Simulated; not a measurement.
# B on Ir(111): change of the work function

Wanted: Δφ(θ) for B/Ir(111), starting from the fcc site.

Program: an electronic-structure code. Level of theory: plane-wave DFT, PBE, built-in PAW. Results are calculated unless marked as measured.

**1. The structure**

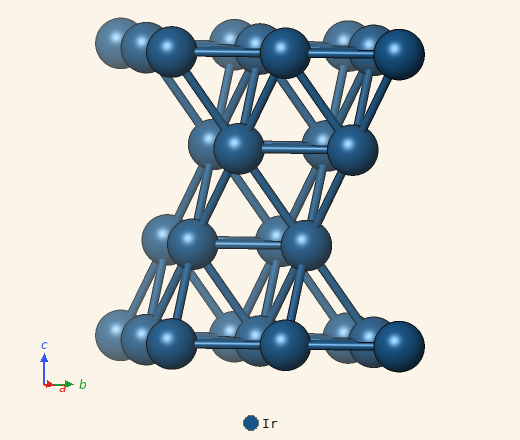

The starting structure, seen from the side, with the c axis up (iridium blue). 2×2×1 cells are drawn. Some periodic images of atoms are drawn too.

The cell holds 4 atoms: 4 Ir. Its edges and angles: a = 2.715 Å, b = 2.715 Å, c = 24.651 Å, α = 90.0°, β = 90.0°, γ = 60.0°. Vacuum lies along c.

**2. The clean slab**

The bare slab comes first, as the zero from which every change is counted. The two lowest layers are held at bulk places and the upper ones relax. The dipole correction removes the false field that a one-sided slab makes across the periodic vacuum, so each face gets a flat vacuum level of its own.

Contents of input.yaml:

```yaml
crystal:
  lattice:
    - [2.7152900398, 0.0, 0.0]
    - [1.3576450199, 2.3515101531, 0.0]
    - [0.0, 0.0, 24.6510751011]
  atoms:
    - { symbol: Ir, position: [0.0, 0.0, 0.3650956383] }
    - { symbol: Ir, position: [0.3333333333, 0.3333333333, 0.4550318794] }
    - { symbol: Ir, position: [0.6666666667, 0.6666666667, 0.5449681206] }
    - { symbol: Ir, position: [0.0, 0.0, 0.6349043617] }
kpoints:
  mp_grid: { grid: [12, 12, 1] }
hamiltonian:
  xc: pbe
scf:
  occupations: { method: fermi_dirac, width: 0.1 }
  convergence: { dr2_threshold: 1.0e-08 }
efield:
  axis: 3
  dipole_correction: true
  ramp_position: 0.97
  ramp_width: 0.06
relax:
  f_tol: 0.02
  max_steps: 60
  constraints: [{ sites: [0, 1] }]
output:
  write_potential: true
  write_density: true
  volumetric_format: npy
```

Command:

```bash
> dft run input.yaml --threads 4 --pin off --max-ram 16384MiB --backend cpu --events-out ev --progress --plain --runs-dir out
```

Numbers of over 12 decimals in the logs are rounded to 6 here.

What it wrote:

```text
Engine: dft, aarch64-unknown-linux-gnu
Pseudopotentials: kind: paw
Pseudopotential: Ir, paw, valence charge 17, recommended cutoff 420 eV (normal), Ir.paw
Functional definition: PBE
  parameter kappa = 0.804
  parameter beta = 0.066725
  exchange = pbe_x(kappa = kappa, mu = beta*pi^2/3)
  correlation = pbe_c(beta = beta)
Crystal: 4 atoms, lattice volume = 157.398 Å³
Basis set: ecut = 420 eV, 3101 PW (Γ), exchange–correlation on 40×40×360 points (8 copies of the dense FFT grid, shifted against one another)
Bands: 41, of which v1, the nominal top of the filled ones, is band 34 counted from 1 (33 counted from 0)
Symmetry: 6 space group operations
k-points: 19 of 144 (time reversal used)
Non-local potential: Ir, projectors of the file, l = 0: 3, l = 1: 2, l = 2: 2, l = 3: 1
PAW form: soft (Blöchl's): semilocal exchange-correlation on the pseudo side does not see the compensation charge
PAW one-centre angular grid: Ir, 590 points (default); XC on 64 Gauss nodes
Initial density: superposition of atomic densities (neutral atoms: chi_scale 0, normalization atom), corrected by the library's trained network
Initial wavefunctions: pseudopotential atomic-orbital guess
Functional: x = pbe(κ = 0.804, μ = 0.219515), c = pbe(β = 0.066725)
SCF iter   1: F=—  HF=-47739.534662 eV  |F-HF|=—  |Δ(HF+E_count)|=         —  Δρ=6.19e-3  dr2=3.30e-1  ethr=1.77e-3  p=0.000 e·Å  D=9.34e-15 V/Å  ΔV_dip=-0.00 eV  dr2_dipole=3.62e-7  V_vac-E_F(+/−)=5.19/5.19 eV  ⟨swp⟩=7.8  Hψ=3557  notcnv=0  defer=2
efield: sawtooth ramp at fractional position 0.9700 (set: `efield.ramp_position`, or a place that a band, a saddle search or an elastic batch's reference lends), width 0.0600; the density the first Hamiltonian is built on has a dipole p = 0.000 e·Å; the dipole correction subtracts the counter field D = 9.34e-15 V/Å, which shifts the + side's vacuum level by -0.00 eV against the − side's; the planar-averaged density in the ramp window peaks in size at 1.1e-5 e/Å³
preconditioner: auto → LDOS  [metal: Δε(μ)=0.097 eV  Ē_g=6.266 eV  σ=0.100 eV  W_gap=0.23  n_scr=18 (ndim 8)  ℏωp=17.8 eV  f_vac=0.579  D(μ)=3.93/eV (n_scr^D=16)  β→1.0]
SCF iter   2: F=—  HF=-47739.532903 eV  |F-HF|=—  |Δ(HF+E_count)|=   1.76e-3  Δρ=2.42e-3  dr2=2.91e-2  ethr=4.85e-4  p=-0.000 e·Å  D=-4.09e-5 V/Å  ΔV_dip=0.00 eV  dr2_dipole=6.08e-7  V_vac-E_F(+/−)=5.47/5.47 eV  ⟨swp⟩=1.8  Hψ=981  notcnv=0  defer=3
SCF iter   3: F=—  HF=-47739.530415 eV  |F-HF|=—  |Δ(HF+E_count)|=   2.49e-3  Δρ=5.42e-4  dr2=4.60e-4  ethr=4.28e-5  p=-0.000 e·Å  D=-3.23e-6 V/Å  ΔV_dip=0.00 eV  dr2_dipole=1.63e-8  V_vac-E_F(+/−)=5.48/5.48 eV  ⟨swp⟩=1.8  Hψ=1050  notcnv=0  defer=3
SCF iter   4: F=—  HF=-47739.530408 eV  |F-HF|=—  |Δ(HF+E_count)|=   6.62e-6  Δρ=1.07e-4  dr2=1.71e-5  ethr=6.77e-7  p=-0.000 e·Å  D=-2.54e-6 V/Å  ΔV_dip=0.00 eV  dr2_dipole=5.97e-10  V_vac-E_F(+/−)=5.49/5.48 eV  ⟨swp⟩=2.5  Hψ=1492  notcnv=0  defer=3
SCF iter   5: F=—  HF=-47739.530409 eV  |F-HF|=—  |Δ(HF+E_count)|=   4.11e-8  Δρ=3.97e-5  dr2=2.38e-6  ethr=2.51e-8  p=-0.000 e·Å  D=-6.64e-7 V/Å  ΔV_dip=0.00 eV  dr2_dipole=1.81e-10  V_vac-E_F(+/−)=5.49/5.49 eV  ⟨swp⟩=3.4  Hψ=1824  notcnv=0  defer=3
SCF iter   6: F=—  HF=-47739.530404 eV  |F-HF|=—  |Δ(HF+E_count)|=   4.32e-6  Δρ=1.67e-5  dr2=6.18e-7  ethr=3.51e-9  p=-0.000 e·Å  D=-9.94e-7 V/Å  ΔV_dip=0.00 eV  dr2_dipole=8.41e-11  V_vac-E_F(+/−)=5.49/5.49 eV  ⟨swp⟩=2.4  Hψ=1311  notcnv=0  defer=3
SCF iter   7: F=—  HF=-47739.530405 eV  |F-HF|=—  |Δ(HF+E_count)|=   3.13e-7  Δρ=3.98e-6  dr2=5.26e-8  ethr=9.08e-10  p=-0.000 e·Å  D=-2.22e-7 V/Å  ΔV_dip=0.00 eV  dr2_dipole=2.79e-12  V_vac-E_F(+/−)=5.49/5.49 eV  ⟨swp⟩=2.8  Hψ=1526  notcnv=0  defer=3
SCF iter   8: F=-47739.530405 eV  HF=-47739.530405 eV  |F-HF|=7.63e-9  |Δ(HF+E_count)|=   1.76e-8  Δρ=1.09e-6  dr2=3.19e-9  ethr=1.47e-11  p=-0.000 e·Å  D=-3.88e-8 V/Å  ΔV_dip=0.00 eV  dr2_dipole=1.15e-14  V_vac-E_F(+/−)=5.49/5.49 eV  ⟨swp⟩=11.1  Hψ=6015  notcnv=0
SCF 1 converged in 8 iterations: F = -47739.530405 eV  dr2 = 3.19e-9
  greatest PAW one-centre occupation: 1.000 electrons in one spin orbital (limit 2), on the Ir atom at site 1 (counted from 0), in its partial waves of l = 0
relax step   1: F+E_penalty+E_count = -47739.53040454 eV  Δ(F+E_penalty+E_count) = +0.000e0 eV  max|allowed force component| = 1.352e-1 eV/Å  Δτ_max = 0.0000 Å  (8 SCF iters, accepted)
Initial density: handed on by an earlier stage of this run
Initial wavefunctions: those handed on with the density
iter 1 solved again at ethr=1.27e-4 eV; its pass at ethr=3.10e-3 eV (dr2=8.61e-2 eV) is discarded
SCF iter   1: F=—  HF=-47739.531032 eV  |F-HF|=—  |Δ(HF+E_count)|=         —  Δρ=2.46e-3  dr2=7.87e-2  ethr=1.27e-4  p=-0.000 e·Å  D=-3.38e-7 V/Å  ΔV_dip=0.00 eV  dr2_dipole=3.17e-2  V_vac-E_F(+/−)=5.48/5.48 eV  ⟨swp⟩=1.9  Hψ=2300  notcnv=0  defer=5
efield: sawtooth ramp at fractional position 0.9700 (set: `efield.ramp_position`, or a place that a band, a saddle search or an elastic batch's reference lends), width 0.0600; the density the first Hamiltonian is built on has a dipole p = -0.000 e·Å; the dipole correction subtracts the counter field D = -3.38e-7 V/Å, which shifts the + side's vacuum level by +0.00 eV against the − side's; the planar-averaged density in the ramp window peaks in size at 2.8e-6 e/Å³
preconditioner: auto → LDOS  [metal: Δε(μ)=0.080 eV  Ē_g=6.312 eV  σ=0.100 eV  W_gap=0.19  n_scr=18 (ndim 8)  ℏωp=17.8 eV  f_vac=0.582  D(μ)=3.84/eV (n_scr^D=16)  β→1.0]
SCF iter   2: F=—  HF=-47739.530295 eV  |F-HF|=—  |Δ(HF+E_count)|=   7.36e-4  Δρ=1.06e-3  dr2=4.86e-3  ethr=1.16e-4  p=0.002 e·Å  D=2.34e-3 V/Å  ΔV_dip=-0.06 eV  dr2_dipole=1.15e-3  V_vac-E_F(+/−)=5.44/5.50 eV  ⟨swp⟩=2.0  Hψ=965  notcnv=0  defer=5
SCF iter   3: F=—  HF=-47739.529492 eV  |F-HF|=—  |Δ(HF+E_count)|=   8.04e-4  Δρ=4.91e-4  dr2=1.58e-3  ethr=7.15e-6  p=0.000 e·Å  D=5.10e-4 V/Å  ΔV_dip=-0.01 eV  dr2_dipole=1.15e-5  V_vac-E_F(+/−)=5.48/5.49 eV  ⟨swp⟩=3.0  Hψ=1497  notcnv=0  defer=5
SCF iter   4: F=—  HF=-47739.529184 eV  |F-HF|=—  |Δ(HF+E_count)|=   3.08e-4  Δρ=7.79e-5  dr2=1.08e-5  ethr=2.32e-6  p=0.001 e·Å  D=9.35e-4 V/Å  ΔV_dip=-0.02 eV  dr2_dipole=1.05e-6  V_vac-E_F(+/−)=5.47/5.49 eV  ⟨swp⟩=2.2  Hψ=1153  notcnv=0  defer=5
SCF iter   5: F=—  HF=-47739.529177 eV  |F-HF|=—  |Δ(HF+E_count)|=   7.14e-6  Δρ=3.71e-5  dr2=3.99e-6  ethr=1.59e-8  p=0.001 e·Å  D=8.37e-4 V/Å  ΔV_dip=-0.02 eV  dr2_dipole=1.40e-8  V_vac-E_F(+/−)=5.47/5.50 eV  ⟨swp⟩=2.9  Hψ=1583  notcnv=0  defer=5
SCF iter   6: F=—  HF=-47739.529168 eV  |F-HF|=—  |Δ(HF+E_count)|=   8.34e-6  Δρ=9.86e-6  dr2=2.12e-7  ethr=5.87e-9  p=0.001 e·Å  D=7.52e-4 V/Å  ΔV_dip=-0.02 eV  dr2_dipole=6.16e-9  V_vac-E_F(+/−)=5.48/5.49 eV  ⟨swp⟩=2.2  Hψ=1200  notcnv=0  defer=5
SCF iter   7: F=—  HF=-47739.529168 eV  |F-HF|=—  |Δ(HF+E_count)|=   2.30e-7  Δρ=4.00e-6  dr2=3.19e-8  ethr=3.11e-10  p=0.001 e·Å  D=7.21e-4 V/Å  ΔV_dip=-0.02 eV  dr2_dipole=6.66e-9  V_vac-E_F(+/−)=5.48/5.49 eV  ⟨swp⟩=3.1  Hψ=1431  notcnv=0  defer=5
SCF iter   8: F=-47739.529169 eV  HF=-47739.529169 eV  |F-HF|=8.45e-9  |Δ(HF+E_count)|=   8.39e-8  Δρ=1.08e-6  dr2=2.71e-9  ethr=1.47e-11  p=0.001 e·Å  D=7.05e-4 V/Å  ΔV_dip=-0.02 eV  dr2_dipole=3.01e-10  V_vac-E_F(+/−)=5.48/5.49 eV  ⟨swp⟩=11.2  Hψ=5954  notcnv=0
SCF 2 converged in 8 iterations: F = -47739.529169 eV  dr2 = 2.71e-9
  greatest PAW one-centre occupation: 1.000 electrons in one spin orbital (limit 2), on the Ir atom at site 2 (counted from 0), in its partial waves of l = 0
relax step   2: F+E_penalty+E_count = -47739.52916854 eV  Δ(F+E_penalty+E_count) = +1.236e-3 eV  max|allowed force component| = 2.063e-1 eV/Å  Δτ_max = 0.0402 Å  (8 SCF iters, rejected (line search))
SCF iter   1: F=—  HF=-47739.532187 eV  |F-HF|=—  |Δ(HF+E_count)|=         —  Δρ=1.53e-3  dr2=2.86e-2  ethr=4.36e-4  p=0.001 e·Å  D=7.05e-4 V/Å  ΔV_dip=-0.02 eV  dr2_dipole=1.13e-2  V_vac-E_F(+/−)=5.48/5.50 eV  ⟨swp⟩=2.7  Hψ=1390  notcnv=0  defer=5
efield: sawtooth ramp at fractional position 0.9700 (set: `efield.ramp_position`, or a place that a band, a saddle search or an elastic batch's reference lends), width 0.0600; the density the first Hamiltonian is built on has a dipole p = 0.001 e·Å; the dipole correction subtracts the counter field D = 7.05e-4 V/Å, which shifts the + side's vacuum level by -0.02 eV against the − side's; the planar-averaged density in the ramp window peaks in size at 2.3e-6 e/Å³
preconditioner: auto → LDOS  [metal: Δε(μ)=0.082 eV  Ē_g=6.284 eV  σ=0.100 eV  W_gap=0.20  n_scr=18 (ndim 8)  ℏωp=17.8 eV  f_vac=0.581  D(μ)=3.88/eV (n_scr^D=16)  β→1.0]
SCF iter   2: F=—  HF=-47739.531721 eV  |F-HF|=—  |Δ(HF+E_count)|=   4.67e-4  Δρ=6.52e-4  dr2=1.43e-3  ethr=4.20e-5  p=-0.000 e·Å  D=-4.32e-4 V/Å  ΔV_dip=0.01 eV  dr2_dipole=2.25e-4  V_vac-E_F(+/−)=5.50/5.49 eV  ⟨swp⟩=2.1  Hψ=1154  notcnv=0  defer=5
SCF iter   3: F=—  HF=-47739.531476 eV  |F-HF|=—  |Δ(HF+E_count)|=   2.44e-4  Δρ=3.15e-4  dr2=6.21e-4  ethr=2.10e-6  p=0.000 e·Å  D=4.60e-4 V/Å  ΔV_dip=-0.01 eV  dr2_dipole=3.40e-6  V_vac-E_F(+/−)=5.48/5.49 eV  ⟨swp⟩=2.9  Hψ=1511  notcnv=0  defer=5
SCF iter   4: F=—  HF=-47739.531352 eV  |F-HF|=—  |Δ(HF+E_count)|=   1.24e-4  Δρ=4.39e-5  dr2=3.31e-6  ethr=9.13e-7  p=0.000 e·Å  D=1.92e-4 V/Å  ΔV_dip=-0.00 eV  dr2_dipole=7.79e-8  V_vac-E_F(+/−)=5.49/5.49 eV  ⟨swp⟩=2.1  Hψ=1153  notcnv=0  defer=5
SCF iter   5: F=—  HF=-47739.531341 eV  |F-HF|=—  |Δ(HF+E_count)|=   1.07e-5  Δρ=2.02e-5  dr2=1.03e-6  ethr=4.87e-9  p=0.000 e·Å  D=2.40e-4 V/Å  ΔV_dip=-0.01 eV  dr2_dipole=6.27e-9  V_vac-E_F(+/−)=5.49/5.49 eV  ⟨swp⟩=3.1  Hψ=1636  notcnv=0  defer=5
SCF iter   6: F=—  HF=-47739.531341 eV  |F-HF|=—  |Δ(HF+E_count)|=   3.79e-7  Δρ=8.03e-6  dr2=1.31e-7  ethr=1.52e-9  p=0.000 e·Å  D=2.78e-4 V/Å  ΔV_dip=-0.01 eV  dr2_dipole=2.79e-9  V_vac-E_F(+/−)=5.49/5.49 eV  ⟨swp⟩=2.2  Hψ=1171  notcnv=0  defer=5
SCF iter   7: F=—  HF=-47739.531342 eV  |F-HF|=—  |Δ(HF+E_count)|=   1.54e-7  Δρ=2.33e-6  dr2=1.11e-8  ethr=1.93e-10  p=0.000 e·Å  D=2.91e-4 V/Å  ΔV_dip=-0.01 eV  dr2_dipole=3.45e-9  V_vac-E_F(+/−)=5.49/5.49 eV  ⟨swp⟩=2.3  Hψ=1199  notcnv=0  defer=5
SCF iter   8: F=-47739.531342 eV  HF=-47739.531342 eV  |F-HF|=4.76e-9  |Δ(HF+E_count)|=   3.00e-8  Δρ=5.88e-7  dr2=7.07e-10  ethr=1.47e-11  p=0.000 e·Å  D=2.99e-4 V/Å  ΔV_dip=-0.01 eV  dr2_dipole=3.66e-11  V_vac-E_F(+/−)=5.49/5.49 eV  ⟨swp⟩=10.5  Hψ=5643  notcnv=0
SCF 3 converged in 8 iterations: F = -47739.531342 eV  dr2 = 7.07e-10
relax step   3: F+E_penalty+E_count = -47739.53134163 eV  Δ(F+E_penalty+E_count) = -9.371e-4 eV  max|allowed force component| = 2.789e-3 eV/Å  Δτ_max = 0.0158 Å  (8 SCF iters, accepted)
NSCF: frozen V_eff on 19 k-points
the band table was solved once a step of the walk had ended and its energy, with any forces and stress, was formed, with the checks that follow a solve (3881 applications of the Hamiltonian). They found nothing against the state; the energy, forces and stress were not computed again (output.eigenvalues in the input reference)
WARN: The output density's exchange-correlation potential varies sharply where the density is thin. Do not read a vacuum level from v_tot or v_xc, or from such a field of the output density. On a cell that repeats whose density bears no net charge and no dipole along the vacuum's axis use v_es (v_loc + v_h of the components); under efield.dipole_correction with no amplitude use v_es + v_field, which holds any externa [...]
SCF converged after 8 iterations
Free energy (F): -47739.531342 eV
Harris-Foulkes:  -47739.531342 eV  (|F-HF|=4.76e-9)
Internal energy: -47739.398849 eV  (E = F + TS)
E sigma→0 (E₀):  -47739.465095 eV
Entropy (-TS):   -0.132493 eV (-33.123 meV/atom)
Fermi energy:    5.735751 eV
Dipole field:    D = 0.000308 V/Å  (p = 0.000268 e·Å, saw-weighted, corrected)
Work function:   Φ+ = 5.4864 eV   Φ− = 5.4940 eV
Levels:          The Fermi level and band energies are counted from a zero that moves with the ramp; work functions are not
--- Per-component energies (eV) ---
  E_band       = -1671.576538
  E_kinetic    = 2486.113090
  E_local      = -117421.112916  (includes V_loc(G=0)·N_el)
  E_nonlocal   = 291.629511
  E_hartree    = 57547.560114
  E_xc         = -1068.589999
  E_vxc        = -1195.849487  (∫ρ·V_xc dr)
  E_paw        = -36893.549534  (= ΣΔE_a)
  E_vpaw       = -927.471881  (= ΣTr[D̂ρ^β])
  E_aug_tail   = 0.000219  (compensation charges beyond the density's cutoff)
  E_efield     = 0.000000  (sawtooth field / dipole correction)
  E_vefield    = 0.000096  (∫n·V_field dr)
  E_ewald      = 47318.550667
  E_smearing   = -0.132493  (= −TS)
  E_closure    = -0.000000  (closes the sum)
  Σ components = -47739.531342   (vs F -47739.531342, Δ=0.00e0)
--- Forces (eV/Å), atoms counted from 1 ---
  atom   1  Ir     0.00000000    -0.00000000     0.12831674
  atom   2  Ir    -0.00000000    -0.00000000    -0.13090793
  atom   3  Ir     0.00000000     0.00000000    -0.00020093
  atom   4  Ir    -0.00000000     0.00000000     0.00278891
  max |Σ_I F_I| component: 3.21e-6 eV/Å
--- Band table (eV; the first three rows and the last of 19) ---
  k-point 0: bands = [... 30 lower, 2.8245, 4.5654, 4.5654, 4.9154, 4.9154, 5.0203, 5.8533, 5.8533, ... 3 higher]
  k-point 1: bands = [... 30 lower, 3.0292, 4.3234, 4.3914, 4.3950, 4.8764, 4.9658, 5.3069, 5.8533, ... 3 higher]
  k-point 2: bands = [... 30 lower, 3.6025, 3.6292, 3.8672, 4.2957, 4.5009, 4.9807, 5.8191, 5.8473, ... 3 higher]
  k-point 18: bands = [... 30 lower, 4.4076, 4.4245, 5.5716, 6.0441, 6.1830, 6.1849, 11.3203, 11.4245, ... 3 higher]
--- Relaxed structure (3 steps of the walk, 2 accepted, 0 SCFs on fresh bases) ---
  F+E_penalty+E_count = -47739.53134163 eV   max|allowed force component| = 2.789e-3 eV/Å
  atoms:
    - { symbol: Ir, position: [0.0, 0.0, 0.365096] }
    - { symbol: Ir, position: [0.333333, 0.333333, 0.4550318794] }
    - { symbol: Ir, position: [0.666667, 0.666667, 0.544863] }
    - { symbol: Ir, position: [-7.456012734791833e-19, 0, 0.634264] }
```

Wall time 9.6 s (4 threads of Arm Neoverse V1, shared host); peak memory 0.47 GiB.

Relaxation path:

```
step  energy less that of the first step (eV)  largest force component (eV/Å)
   1                                   0.0000                          0.1352
   2                                   0.0012                          0.2063
   3                                  -0.0009                          0.0028
```

Relaxation step 2 was tried and not accepted.

The run keeps the 6 symmetry operations that it works with, so distortions that break them were not tested.

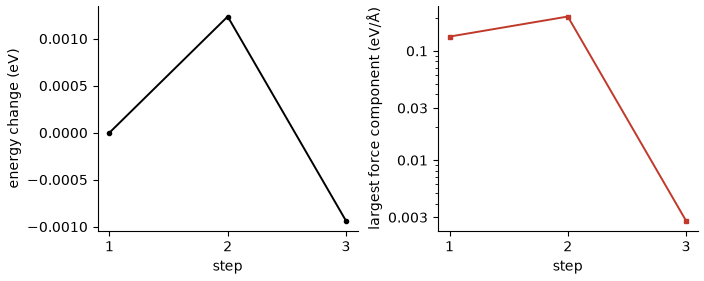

Energy and largest force along the relaxation.

The atoms that moved most (Å):

```
atom     dx     dy      dz  length
 Ir4  0.000  0.000  -0.016   0.016
```

Numbers from this step:

```yaml
energy_at_zero_smearing: -47739.4651 eV
work_function_upper_face: 5.486 eV
dipole_along_the_normal: 2.68e-4 e·Å
```

Running mean over 2.217 Å of the planar mean; the ramp of the sawtooth is left out. The electron's electrostatic potential energy less the Fermi level by z:

| z (Å) | electron's electrostatic potential energy less the Fermi level (eV) |
| --- | --- |
| 4 | 5.49 |
| 5 | 5.49 |
| 6 | 5.42 |
| 7 | 4.28 |
| 8 | -5.49 |
| 9 | -12.7 |
| 10 | -13.3 |
| 11 | -13.5 |
| 12 | -13.6 |
| 13 | -13.6 |
| 14 | -13.6 |
| 15 | -13.3 |
| 16 | -11.7 |
| 17 | -0.753 |
| 18 | 5.04 |
| 19 | 5.46 |
| 20 | 5.48 |
| 21 | 5.49 |

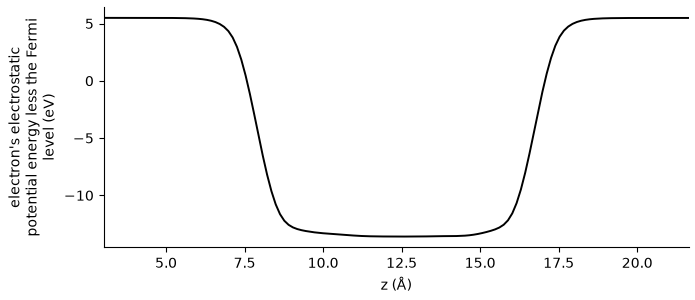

Electron's electrostatic potential energy less the Fermi level, plotted against z.

The relaxation took 3 steps and lowered the energy by 9.4e-4 eV; the largest force on the free atoms ends at 0.0028 eV/Å.

The work function of the upper face is 5.49 eV.

(Part 1 of 4 ends here.)

[Logs are printed without paths, hosts, clocks, repeated set-up lines and the standing remarks that a program may print on its own settings, such as how far it seeks lower states.]

[Hosts, paths, dates, database ids (printed as entryN), source tags and the programs' standing remarks are cut or masked in the printed files.]

[Maps of the electrostatic potential energy from the program leave out the sawtooth potential of an applied field or a dipole correction, so their vacuum need not be flat; planar profiles and work functions include it.]
